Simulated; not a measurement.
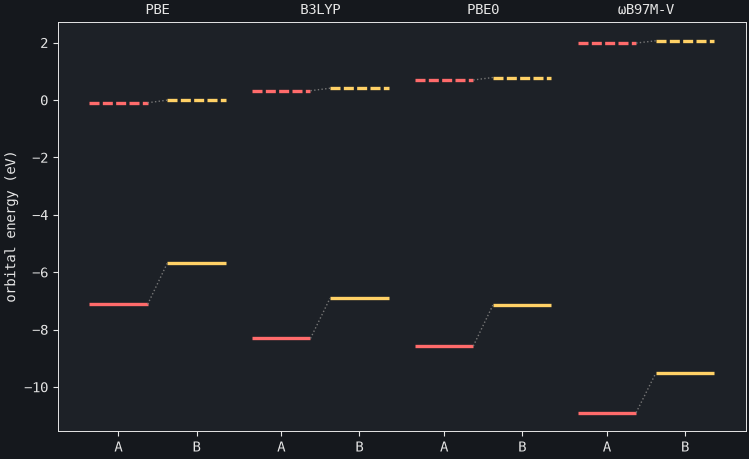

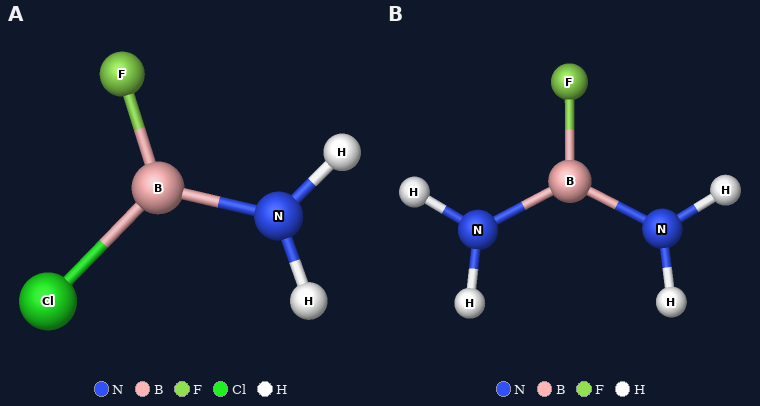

One change: A, BNH₂ClF (SMILES NB(F)Cl), becomes B, BN₂H₄F (SMILES NB(N)F). Cl on B is replaced by NH₂. HOMO (solid) and LUMO (dashed) computed in def2-TZVPP at PBE0-D4/def2-TZVP geometries, both minima by their frequencies, gas phase. Empty levels above zero depend strongly on the basis.

Question: What does the change do to HOMO and LUMO?

Answer: PBE: the HOMO rises by 1.43 eV, the LUMO rises by 0.09 eV, and the separation goes from 7.03 to 5.69 eV. B3LYP: the HOMO rises by 1.40 eV, the LUMO rises by 0.09 eV, and the separation goes from 8.63 to 7.32 eV. PBE0: the HOMO rises by 1.42 eV, the LUMO rises by 0.09 eV, and the separation goes from 9.27 to 7.93 eV. ωB97M-V: the HOMO rises by 1.37 eV, the LUMO rises by 0.08 eV, and the separation goes from 12.88 to 11.59 eV.

Question: Do the functionals agree on the effect?

Answer: They agree on the direction for both levels; the HOMO shift lies between 1.37 and 1.43 eV and the LUMO shift between 0.08 and 0.09 eV, while the separations themselves differ by up to 5.9 eV between functionals.
